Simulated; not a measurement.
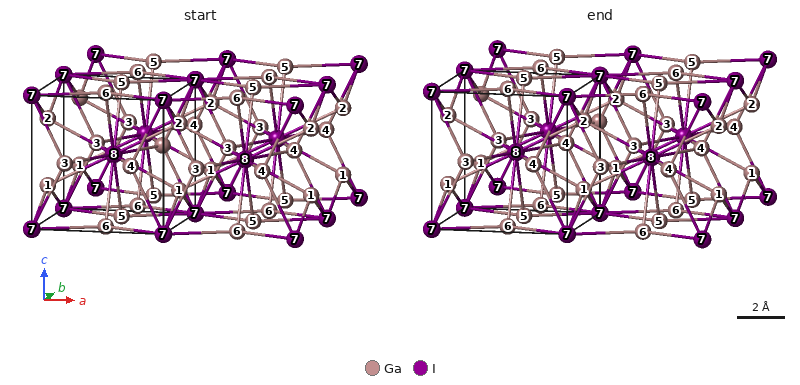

The structure of crystalline Ga$_{3}$I (built on the A15_223 type) before (left) and after (right) a relaxation, at one scale.

A ball-and-stick model of the cell of the calculation, repeated 2 × 2 × 1 with one cell outlined, seen slightly off an axis.

Case: A15 type (Pm-3n, No. 223).

The calculation used DFT PBE, scalar-relativistic, plane waves, PAW.

The input:
```yaml
crystal:
  lattice:
    - [5.8223628095, 0.0, 0.0]
    - [0.0, 5.8223628095, 0.0]
    - [0.0, 0.0, 5.8223628095]
  atoms:
    - { symbol: Ga, position: [0.0, 0.5, 0.25] }
    - { symbol: Ga, position: [0.0, 0.5, 0.75] }
    - { symbol: Ga, position: [0.25, 0.0, 0.5] }
    - { symbol: Ga, position: [0.75, 0.0, 0.5] }
    - { symbol: Ga, position: [0.5, 0.75, 0.0] }
    - { symbol: Ga, position: [0.5, 0.25, 0.0] }
    - { symbol: I, position: [0.0, 0.0, 0.0] }
    - { symbol: I, position: [0.5, 0.5, 0.5] }
basis:
  ecutwfc: 420
kpoints:
  mp_grid: { grid: [6, 6, 6] }
hamiltonian:
  xc: pbe
scf:
  occupations: { method: gaussian, width: 0.1 }
output:
  forces: true
  stress: true
  eigenvalues: true
relax:
  adjacent_minimum: "off"
  f_tol: 0.01
  max_steps: 80
  cell: { stress_tol: 0.05 }
```

Launched with:
```bash
dft run input.yaml --threads 1 --pin off --max-ram 2560MiB --backend cpu --events-out ev --progress --plain --runs-dir out
```

**Describe what moved and what it gained.**

Over 3 accepted moves (4 points after the start) the energy falls by 15.2 meV per atom. All forces vanish by symmetry, so only the cell relaxes. Pressure: 2.48 GPa at the start and −0.01 GPa at the end. At 1 point the geometry stayed and the basis and grid were re-selected for the new cell (energy shift of 0.3 meV per atom at most each time). No atom moves by more than 0.005 Å relative to the cell. The drawn cell changes as follows: a = b = c 5.822 → 5.985 Å (+2.8 %); the volume changes by +8.6 %. Some distances before and after: Ga1–I7 3.255 → 3.346 Å. The space group stays Pm-3n (No. 223). The run took 99 s on 1 thread of Arm Neoverse V2, with other jobs on the host, peak memory 0.57 GiB.
